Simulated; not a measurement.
**NiO2 monolayer (1T): phonons and vibrational spectra**

Task: relax NiO2 monolayer (1T), then find its harmonic phonons.

Program: an electronic-structure code. Level of theory: DFT PBEsol, scalar-relativistic, plane waves, PAW. Results are calculated unless marked as measured.

### Step 1. Starting point

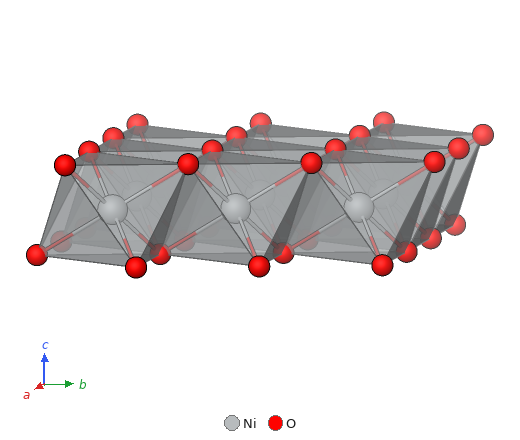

The starting structure, seen slightly off an axis (nickel light grey, oxygen red). 2×2×1 cells are drawn. Some periodic images of atoms are drawn too.

The cell holds 3 atoms: 1 Ni and 2 O. Cell: a = 2.970 Å, b = 2.970 Å, c = 20.000 Å, α = 90.0°, β = 90.0°, γ = 120.0°. Vacuum lies along c.

### Step 2. Rough relaxation

The start is far from rest, so a relaxation with loose tolerances brings it close first.

The program solves this slab on a cell height of its own, 28.3 Å, in place of the one typed.

input.yaml reads:

```yaml
crystal:
  lattice:
    - [2.97, 0.0, 0.0]
    - [-1.485, 2.5721, 0.0]
    - [0.0, 0.0, 20.0]
  atoms:
    - { symbol: Ni, position: [0.0, 0.0, 0.5] }
    - { symbol: O, position: [0.333333, 0.666667, 0.55635] }
    - { symbol: O, position: [0.666667, 0.333333, 0.44365] }
  periodic: [true, true, false]
kpoints:
  mp_grid: { grid: [9, 9, 1] }
hamiltonian:
  xc: pbesol
scf:
  occupations: { method: gaussian, width: 0.1 }
output:
  forces: true
  stress: true
  eigenvalues: true
relax:
  adjacent_minimum: "off"
  f_tol: 0.05
  max_steps: 80
  cell: { stress_2d_tol: 0.02 }
```

The run is started by

```console
$ dft run input.yaml --threads 8 --pin off --max-ram 14336MiB --backend cpu --events-out ev --progress --plain --runs-dir out
```

Numbers of over 12 decimals in the logs are rounded to 6 here.

The log of the run:

```text
[...]
F+E_penalty+E_count = -6923.83687264 eV   max|allowed force component| = 7.090e-4 eV/Å   (the final SCF, on the basis selected at the relaxed cell)
  cell:  # Å, volume = 189.9414 Å³
    - [2.783491, 0, 0]
    - [-1.391746, 2.410574, 0]
    - [0, 0, 28.308]
  atoms:
    - { symbol: Ni, position: [0, 0, 0.353257] }
    - { symbol: O, position: [0.333333, 0.666667, 0.386228] }
    - { symbol: O, position: [0.666667, 0.333333, 0.320286] }
[key lines of the parts left out:]
SCF converged after 7 iterations
Free energy (F): -6923.836873 eV
Fermi energy:    -7.369833 eV
P = ½ c Tr σ = -0.0075 N/m
```

It took 5.4 s on 8 threads of Arm Neoverse V2, shared host; peak memory 0.57 GiB; 33 s of CPU time.

This run has no spin polarisation, although Ni can carry a moment.

The steps of the relaxation:

| step | energy less that of the first step (eV) | largest force component (eV/Å) | volume (Å³) |
| --- | --- | --- | --- |
| 1 | 0.0000 | 3.4041 | 216.25 |
| 2 | -0.9850 | 1.6707 | 209.24 |
| 3 | -1.2512 | 1.5069 | 189.02 |
| 4 | -1.3487 | 0.1767 | 193.68 |
| 5 | -1.3575 | 0.0097 | 191.27 |
| 6 | -1.3584 | 0.0059 | 190.56 |
| 7* | -1.3469 | 0.0060 | 190.56 |
| 8 | -1.3477 | 0.0006 | 189.94 |
| 9* | -1.3471 | 0.0007 | 189.94 |

Relaxation steps marked * repeat the geometry before them on a plane-wave basis chosen anew for their cell, so energy and pressure can jump there.

The run keeps the 12 symmetry operations that it works with, so distortions that break them were not tested.

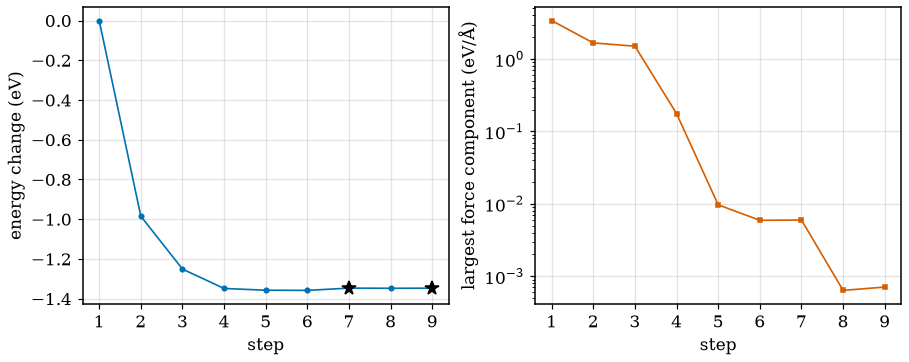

Energy and largest force along the relaxation. Stars mark steps on a basis chosen anew.

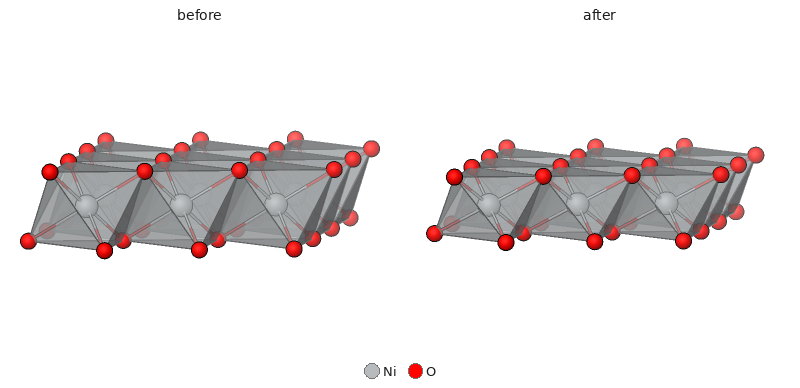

Before and after, at one scale.

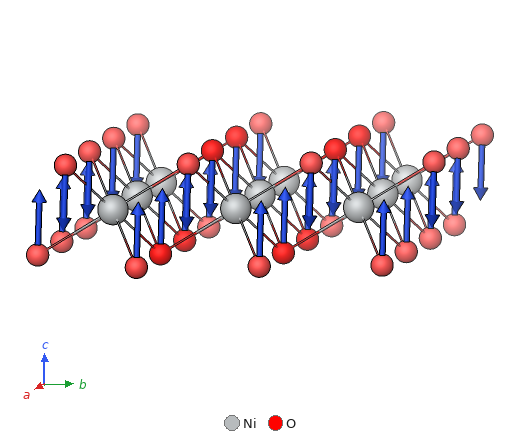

Displacements in the relaxation, exaggerated, measured against the changing cell; the longest in the cell stands for 0.19 Å. 2×2×1 cells are drawn. Some periodic images of atoms are drawn too.

| cell as run | before | after | change |
| --- | --- | --- | --- |
| a (Å) | 2.970 | 2.783 | -6.3 % |
| b (Å) | 2.970 | 2.783 | -6.3 % |

The atoms that moved most (Å, along periodic axes as changes of fractional coordinates times the final cell, across vacuum about the mean position):

| atom | dx | dy | dz | length |
| --- | --- | --- | --- | --- |
| O3 | 0.000 | 0.000 | 0.194 | 0.194 |
| O2 | 0.000 | 0.000 | -0.194 | 0.194 |

Final coordinates:

```
Ni O
1.0
     2.78349    0.00000    0.00000
    -1.39175    2.41057    0.00000
     0.00000    0.00000   28.30800
Ni O
1 2
Direct
  0.00000 0.00000 0.35326
  0.33333 0.66667 0.38623
  0.66667 0.33333 0.32029
```

This step gave:

* gap on the k-mesh: 1.363 eV
* direct gap on mesh: 1.508 eV
* area per atom: 2.237 Å²

The relaxation ends with a largest force component of 7.1e-4 eV/Å.

### Step 3. Relaxation

Harmonic phonons are second derivatives at a point where the forces vanish, and they are wanted at zero stress, so atoms and cell are relaxed first.

input.yaml reads:

```yaml
crystal:
  lattice:
    - [2.7834912155, 0.0, 0.0]
    - [-1.3917456077, 2.4105741038, 0.0]
    - [0.0, 0.0, 28.308]
  atoms:
    - { symbol: Ni, position: [0.0, 0.0, 0.3532570298] }
    - { symbol: O, position: [0.3333333333, 0.6666666667, 0.3862275603] }
    - { symbol: O, position: [0.6666666667, 0.3333333333, 0.3202864994] }
  periodic: [true, true, false]
kpoints:
  mp_grid: { grid: [12, 12, 1] }
hamiltonian:
  xc: pbesol
scf:
  occupations: { method: gaussian, width: 0.02 }
output:
  forces: true
  stress: true
  eigenvalues: true
relax:
  adjacent_minimum: "off"
  f_tol: 0.005
  max_steps: 80
  cell: { stress_2d_tol: 0.02 }
```

The log of the run:

```text
[...]
Crystal: 3 atoms, lattice volume = 189.941 Å³
Basis set: ecut = 420 eV, 3755 PW (Γ), exchange–correlation on 40×40×384 points (8 copies of the dense FFT grid, shifted against one another)
Bands: 19, of which v1, the nominal top of the filled ones, is band 15 counted from 1 (14 counted from 0)
Symmetry: 12 space group operations
[...]
k-points: 19 of 144
[...]
--- Relaxed structure (1 steps of the walk, 1 accepted, 1 SCFs on fresh bases) ---
[...]
cell:  # Å, volume = 189.9414 Å³
    - [2.783491, -2.8867398316439578e-11, 0.0]
    - [-1.391746, 2.410574, 0.0]
    - [0.0, 0.0, 28.308]
  atoms:
    - { symbol: Ni, position: [0.0, 0.0, 0.353257] }
    - { symbol: O, position: [0.333333, 0.666667, 0.386228] }
    - { symbol: O, position: [0.666667, 0.333333, 0.320286] }
[key lines of the parts left out:]
SCF converged after 6 iterations
Free energy (F): -6923.836973 eV
Fermi energy:    -7.404044 eV
P = ½ c Tr σ = -0.0094 N/m
```

Run time: 1.6 s. Hardware: 8 threads; peak memory 0.57 GiB.

Little changed from the start: no atom moved by 0.005 Å and no cell edge by 0.1 %.

This step gave:

```
gap on the k-mesh  : 1.302 eV
direct gap on mesh : 1.530 eV
```

### Step 4. Relaxing to small forces for the phonons

Phonons need a cell at rest on their own settings, so the relaxation is repeated with tight tolerances on forces and stress, using the mesh and the filling of the phonon run that follows.

input.yaml, the sections that differ from step 3:

```yaml
scf:
  occupations: { method: fixed }
output:
  forces: true
  stress: true
  eigenvalues: true
  write_density: true
  write_potential: true
  elf: true
  volumetric_format: npy
relax:
  adjacent_minimum: "off"
  f_tol: 0.001
  max_steps: 60
  cell: { stress_2d_tol: 0.002 }
# crystal, kpoints, hamiltonian: as in step 3
```

The log of the run:

```text
[...]
Crystal: 3 atoms, lattice volume = 189.941 Å³
Basis set: ecut = 420 eV, 3755 PW (Γ), exchange–correlation on 40×40×384 points (8 copies of the dense FFT grid, shifted against one another)
Bands: 19, of which v1, the nominal top of the filled ones, is band 15 counted from 1 (14 counted from 0)
Symmetry: 12 space group operations
[...]
k-points: 19 of 144
[...]
--- Relaxed structure (3 steps of the walk, 3 accepted, 1 SCFs on fresh bases) ---
[...]
cell:  # Å, volume = 189.9253 Å³
    - [2.783374, -2.886618175019192e-11, 0]
    - [-1.391687, 2.410473, 0]
    - [0, 0, 28.308]
  atoms:
    - { symbol: Ni, position: [0, 0, 0.353257] }
    - { symbol: O, position: [0.333333, 0.666667, 0.386229] }
    - { symbol: O, position: [0.666667, 0.333333, 0.320285] }
[key lines of the parts left out:]
SCF converged after 8 iterations
Free energy (F): -6923.836935 eV
Fermi energy:    -8.055395 eV
P = ½ c Tr σ = -0.0006 N/m
```

Run time: 3 s. Hardware: 8 threads; peak memory 0.59 GiB.

Little changed from the start: no atom moved by 0.005 Å and no cell edge by 0.1 %.

Numbers from this step:

| Item | Value |
| --- | --- |
| gap on the k-mesh | 1.303 eV |
| area per atom | 2.236 Å² |

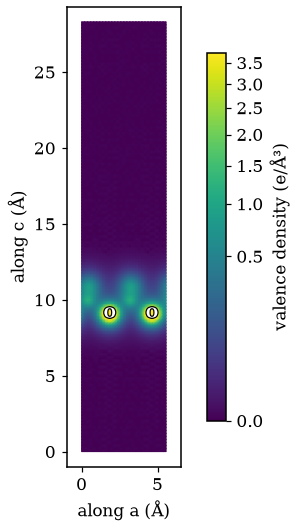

Valence density in the ac plane at fractional y = 0.333, with atoms of O within 0.2 Å of it. It is the smooth field of the valence electrons, not physical close to the nuclei. The colour scale is stretched toward low values.

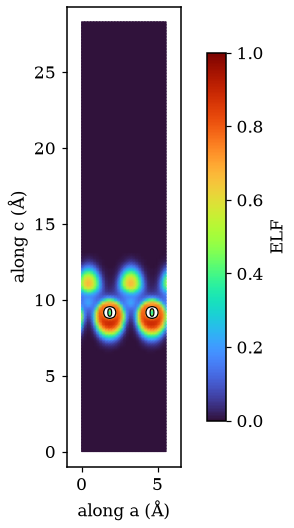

ELF in the ac plane at fractional y = 0.333, with atoms of O within 0.2 Å of it. It is the smooth field of the valence electrons, not physical close to the nuclei.

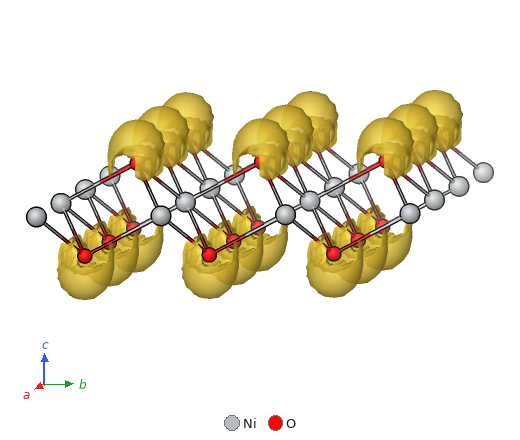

Surface of ELF = 0.81. 3×3×1 cells are drawn.

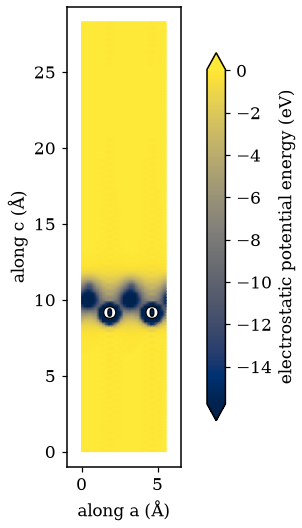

Electrostatic potential energy in the ac plane at fractional y = 0.333, with atoms of O within 0.2 Å of it. With pseudopotentials it is smooth inside the atoms' cores, unlike the true potential.

The largest force component left is 0.0020 meV/Å, within the tolerances set.

### Step 5. Zone-centre response

The zone centre comes first: it holds the modes that light can see, as far as symmetry allows. The response to a homogeneous field gives the Born charges and the dielectric tensor, and its change with displacement the Raman tensors.

input.yaml reads:

```yaml
crystal:
  lattice:
    - [2.7833739096, 0.0, 0.0]
    - [-1.3916869548, 2.410472514, 0.0]
    - [0.0, 0.0, 28.308]
  atoms:
    - { symbol: Ni, position: [0.0, 0.0, 0.3532570298] }
    - { symbol: O, position: [0.3333333333, 0.6666666667, 0.3862288871] }
    - { symbol: O, position: [0.6666666667, 0.3333333333, 0.3202851726] }
  periodic: [true, true, false]
kpoints:
  mp_grid: { grid: [12, 12, 1] }
hamiltonian:
  xc: pbesol
scf:
  occupations: { method: fixed }
output:
  eigenvalues: true
phonons:
  method: dfpt
  dielectric: true
  raman: true
```

The log of the run:

```text
Warning: phonons.dielectric: true without phonons.rigid_motions: the static dielectric tensor ε⁰ will be withheld (ε∞, Z* and the rows of modes are given); for a crystal or a slab, whose only rigid motions are the translations, set phonons.rigid_motions: translations
Warning: crystal.symmetry: narrowed to the stabiliser of the run's FFT grids — unitary ops 12 → 6. A phonons.method: dfpt run fills in the rows of the dynamical matrix that it does not solve by its symmetry operations, which is exact only for operations that map its FFT grids onto themselves: filled in by any other, the frequencies could depend on the order in which like atoms are typed, or, by more than the grids' own error, on where the crystal sits among the grids' points. Excluded: 6 operations. The run can therefore solve more perturbations, solve them on more k-points, or both, and cost more. [rest of the remark cut]
[...]
Crystal: 3 atoms, lattice volume = 189.925 Å³
Basis set: ecut = 420 eV, 3755 PW (Γ), exchange–correlation on 40×40×384 points (8 copies of the dense FFT grid, shifted against one another)
Bands: 19, of which v1, the nominal top of the filled ones, is band 15 counted from 1 (14 counted from 0)
Symmetry: 12 space group operations
k-points: 43 of 144 (irreducible under 2 space group operations, time reversal used)
[...]
SCF iter   1: F=—  HF=-6923.851616 eV  |F-HF|=—  |Δ(HF+E_count)|=         —  Δρ=6.42e-3  dr2=3.99e-2  ethr=1.77e-3  ⟨swp⟩=6.4  Hψ=4409  notcnv=0  defer=86
[...]
SCF iter  10: F=-6923.836935 eV  HF=-6923.836935 eV  |F-HF|=3.64e-11  |Δ(HF+E_count)|=  1.69e-10  Δρ=8.67e-8  dr2=1.89e-11  ethr=1.00e-12  ⟨swp⟩=21.5  Hψ=9400  notcnv=0
SCF 1 converged in 10 iterations: F = -6923.836935 eV  dr2 = 1.89e-11
[...]
DFPT response loops at Γ: preconditioner auto → none (the input reference at scf.mixing.eps_inf says where Resta's filter doesn't serve); β = 0.50; Broyden in place of MSR1
── the response to a field inside a basis, on 18×18×2 k-points: an SCF that follows is theirs, and a resumed run solves both again ──
Bands: 16, of which v1, the nominal top of the filled ones, is band 15 counted from 1 (14 counted from 0)
k-points: 171 of 648 (irreducible under 2 space group operations, time reversal used)
[...]
Eigensolver: Dense (171 Hₖ)
SCF iter   1: F=—  HF=-6923.832561 eV  |F-HF|=—  |Δ(HF+E_count)|=         —  Δρ=2.50e-4  dr2=2.09e-5  ethr=1.00e-1
[...]
SCF iter   9: F=-6923.832566 eV  HF=-6923.832566 eV  |F-HF|=4.27e-11  |Δ(HF+E_count)|=  5.09e-11  Δρ=6.23e-8  dr2=5.74e-12  ethr=1.00e-12
SCF 1 converged in 9 iterations: F = -6923.832566 eV  dr2 = 5.74e-12
[...]
SCF converged after 10 iterations
Free energy (F): -6923.836935 eV
[...]
Internal energy: -6923.836935 eV  (E = F + TS)
E sigma→0 (E₀):  -6923.836935 eV
Fermi energy:    -8.055402 eV
[...]
--- Band table (eV; the first three rows and the last of 43) ---
  k-point 0: bands = [... 11 lower, -9.3875, -9.0480, -9.0480, -8.1283, -5.5977, -5.5977, -0.6932, -0.2673]
  k-point 1: bands = [... 11 lower, -9.2465, -9.1438, -8.8957, -8.0673, -5.8401, -5.6547, -0.4659, -0.0954]
  k-point 2: bands = [... 11 lower, -9.3403, -8.8428, -8.7123, -8.0755, -6.3900, -5.7718, 0.1521, 0.4118]
  k-point 42: bands = [... 11 lower, -10.1459, -9.4896, -9.0554, -8.3597, -6.4018, -6.3250, 4.0789, 4.1440]
--- Phonons (Γ-DFPT): 6 representative perturbations + reference, on 43 of 144 k-points (Σ response iterations 33) ---
  ASR residual: 2.060e-4 → 0.000e0 eV/Å²; symmetrization residual: 4.263e-6 eV/Å²
  The last average, over the group as it would stand without the narrowing to the FFT grids, took up to 8.417e-7 eV/Å² of the zone centre's force constants
  ASR residual per site (eV/Å²): 2.06e-4 1.01e-4 9.99e-5
  Γ frequencies (cm⁻¹): 0.00 0.00 0.00 496.92 496.92 571.89 577.99 577.99 659.19
  ε∞ (high-frequency dielectric tensor):
        3.188966    -0.000000     0.000000
        0.000000     3.188966     0.000000
        0.000000     0.000000     1.107258
  α∞ (the layer's polarisability for a field applied outside it; Å, Gaussian; ε∞ is over the cell's 28.308 Å):
        4.931038    -0.000000     0.000000
        0.000000     4.931038     0.000000
        0.000000     0.000000     0.241618
  ε⁰ (static dielectric tensor): not given — the deck does not say what the cell's rigid motions are, and on a molecule in a box or a wire the rigid rotations would enter the sum over the modes at Γ. For a crystal or a slab, whose only rigid motions are the translations, set phonons.rigid_motions: translations.
  Born effective charges Z* (e; rows j = field, columns β = displacement):
    site 0:
         3.69228   -0.00000    0.00000
         0.00000    3.69228    0.00000
         0.00000    0.00000    0.19115
    site 1:
        -1.84614    0.00000   -0.00000
        -0.00000   -1.84614   -0.00000
        -0.00000   -0.00000   -0.09558
    site 2:
        -1.84614    0.00000   -0.00000
        -0.00000   -1.84614   -0.00000
        -0.00000   -0.00000   -0.09558
  Z* charge neutrality: 1.511e-3 e pre-enforcement
  solved inside a basis spanned on kpoints, on 18×18×2 k-points: ε∞ is read to err by 9.5e-3, Z* by 2.1e-2 e (field_mesh: kpoints solves on kpoints); Z* is corrected for what the basis lacks
  Raman tensors (in the event stream and the table raman_tensors.tsv): an entry may err by 1.3e-1 Å², one of the second-order susceptibility by 1.2e-19 pm/V (basis, points and sum rule); their sum over the sites missed zero by 1.776e-15 Å² ahead of its enforcement
  optical modes at Γ without the LO–TO term, one row a degenerate level:
      ω (cm⁻¹)  modes    IR ((D/Å)²/amu)  static Raman (Å⁴/amu)  depolarisation
        496.92      2             0.0000               332.6388           0.750
        571.89      1             0.0000               100.1376           0.099
        577.99      2            30.3763                 0.0000               —
        659.19      1             0.0407                 0.0000               —
```

Wall time 2.8 min (8 threads); peak memory 2.9 GiB; 21 min of CPU time.

This step gave:

- sum-rule residual before enforcement: 2.06e-4 eV/Å²
- miss of the charge sum rule: 0.001511 e
- estimated error of the dielectric tensor: 0.009549
- estimated error of the Born charges: 0.02107 e
- point group: -3m
- highest optical mode at the zone centre (no LO-TO term): 659.2 cm⁻¹
- lowest optical zone-centre mode: 496.9 cm⁻¹
- largest Born charge (third of the trace): 2.525 e

Without the LO-TO term. Patterns of degenerate modes are one choice out of their space. The modes at Γ (shares of kinetic energy by element, %):

| mode | frequency (cm⁻¹) | symmetry | Ni % | O % |
| --- | --- | --- | --- | --- |
| 1 | 0.0 | acoustic | 65 | 35 |
| 2 | 0.0 | acoustic | 65 | 35 |
| 3 | 0.0 | acoustic | 65 | 35 |
| 4 | 496.9 | Eg | 0 | 100 |
| 5 | 496.9 | Eg | 0 | 100 |
| 6 | 571.9 | A1g | 0 | 100 |
| 7 | 578.0 | Eu | 35 | 65 |
| 8 | 578.0 | Eu | 35 | 65 |
| 9 | 659.2 | A2u | 35 | 65 |

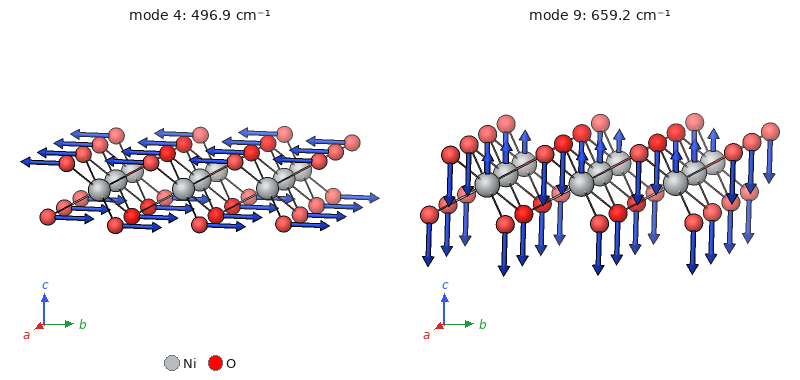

Displacement patterns of modes 4 and 9 at Γ; arrows are exaggerated. 2×2×1 cells are drawn. Some periodic images of atoms are drawn too.

High-frequency dielectric tensor, averaged over the cell of height 28.3 Å or as lengthened by the program, vacuum included. Tensor:

|  | x | y | z |
| --- | --- | --- | --- |
| x | 3.189 | 0 | 0 |
| y | 0 | 3.189 | 0 |
| z | 0 | 0 | 1.107 |

Born charge (rows field, columns displacement) (e), principal values of the symmetric part by kind of site:

| atom | atoms with these values | low | middle | high | mean |
| --- | --- | --- | --- | --- | --- |
| Ni1 | 1 | 0.19 | 3.69 | 3.69 | 2.53 |
| O2 | 2 | -1.85 | -1.85 | -0.10 | -1.26 |

In full for Ni1:

```
3.69 0.00 0.00
0.00 3.69 0.00
0.00 0.00 0.19
```

Transverse modes. Lines of the infrared spectrum (strongest = 100):

| position (cm⁻¹) | label | relative intensity |
| --- | --- | --- |
| 497 | Eg | 0.0 |
| 572 | A1g | 0.0 |
| 578 | Eu | 100 |
| 659 | A2u | 0.1 |

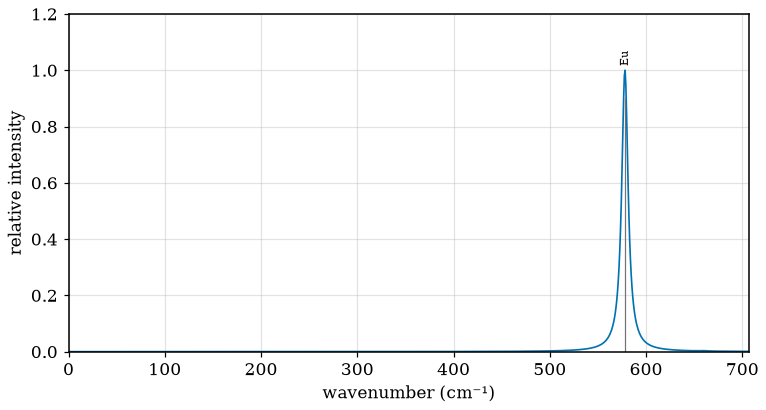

The infrared spectrum, broadened with Lorentzians of width 8 cm⁻¹; bars mark the lines.

Activity x (w_L - w)^4 (n + 1)/w, 532 nm, 300 K; the tensors are static ones, while 532 nm light lies above the computed direct gap, where resonance would change the heights. Lines of the Raman spectrum (strongest = 100):

| position (cm⁻¹) | label | relative intensity |
| --- | --- | --- |
| 497 | Eg | 100 |
| 572 | A1g | 25 |
| 578 | Eu | 0.0 |
| 659 | A2u | 0.0 |

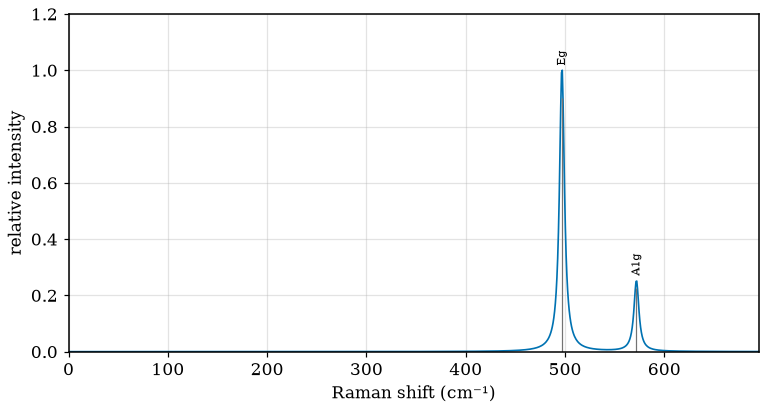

The Raman spectrum, broadened with Lorentzians of width 6 cm⁻¹; bars mark the lines.

Before it was imposed, the acoustic sum rule was missed by 2.1e-4 eV/Å² and the charge sum rule by 0.0015 e. Small misses are needed for a sound result but don't prove that mesh and cutoff are converged. The lowest optical mode is real, 497 cm⁻¹.

[end of part 1 of 2]

[Logs are printed without paths, hosts, clocks, repeated set-up lines and the standing remarks that a program may print on its own settings, such as how far it seeks lower states.]

[Hosts, paths, dates, database ids (printed as entryN), source tags and the programs' standing remarks are cut or masked in the printed files.]
